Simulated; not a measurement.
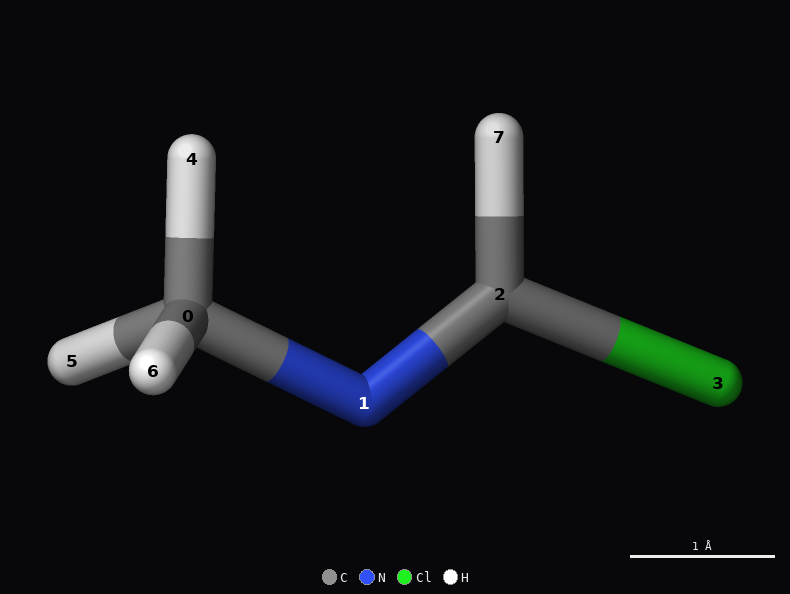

The picture shows the input geometry. Atoms are numbered from 0, in the order of the input.

Input:

```yaml
crystal:
  periodic: [false, false, false]
  atoms:
    - {symbol: C, position_ang: [0.026295, 1.056110, 0.245030]}
    - {symbol: N, position_ang: [0.363543, -0.310380, 0.554737]}
    - {symbol: C, position_ang: [0.015515, -1.191457, -0.251526]}
    - {symbol: Cl, position_ang: [0.367296, -2.861332, 0.020669]}
    - {symbol: H, position_ang: [-0.517142, 1.177580, -0.701598]}
    - {symbol: H, position_ang: [-0.579921, 1.462418, 1.058078]}
    - {symbol: H, position_ang: [0.945102, 1.645916, 0.206184]}
    - {symbol: H, position_ang: [-0.528487, -1.035957, -1.187373]}
basis:
  gaussian: {orbitals: def2-SVP}
hamiltonian: {xc: {name: r2SCAN}}
md: {timestep: 2 fs, n_steps: 30, ensemble: nvt_nose_hoover, temperature: 700, initial_velocities: maxwell_boltzmann, seed: 514}
```

Command:

```sh
dft run in.yaml --threads 2 --pin off --events-out ev --progress --plain --max-ram 4352MiB
```

What the program printed (its end):

```
mean field -16141.26057097 eV, -593.1803850437 hartree, gradient 9.1e-6 eV, S^2 0.000000; 1 other end points of the search recorded, 0 dependent functions left out
the calculation of the forces begins
reference -16141.26057850 eV, -593.1803853206 hartree; 20, 20 occupied and 60, 60 virtual orbitals, 915 factors
md step    30: t =    60.00 fs  T =   437.8 K  F+E_penalty+E_count = -16141.26057097 eV  E_kin = 0.339563 eV  conserved = -16140.96832142 eV  (51 SCF iters)
Total energy: -16141.26057850 eV, -593.1803853206 hartree
Atom 0 at     0.015381     1.114267     0.301489 Å, force     0.531594    -0.191198    -0.555186 eV/Å
Atom 1 at     0.411880    -0.279168     0.477451 Å, force    -1.029077    -1.816974    -1.412961 eV/Å
Atom 2 at    -0.033169    -1.222582    -0.304304 Å, force     0.923879     2.650753     1.302718 eV/Å
Atom 3 at     0.371576    -2.888113     0.041305 Å, force    -0.143405     0.315070    -0.222258 eV/Å
Atom 4 at    -0.318917     1.346917    -0.767634 Å, force    -0.257258    -0.009010     1.268462 eV/Å
Atom 5 at    -0.673389     1.346232     1.145469 Å, force    -0.410811    -0.043233    -0.757637 eV/Å
Atom 6 at     0.849894     1.820480     0.544016 Å, force     0.014463    -0.671175    -0.325397 eV/Å
Atom 7 at    -0.650094    -1.077628    -1.242238 Å, force     0.370615    -0.234235     0.702258 eV/Å
Dipole moment:    -0.240215     0.362717    -0.244876 e Å
```

The calculation finished and met its thresholds.

Timing: the run behind this (8 atoms in its input) took 51 s on 2 threads of AMD EPYC 7B13. The host was shared, so the time is rough. The program was a development build.
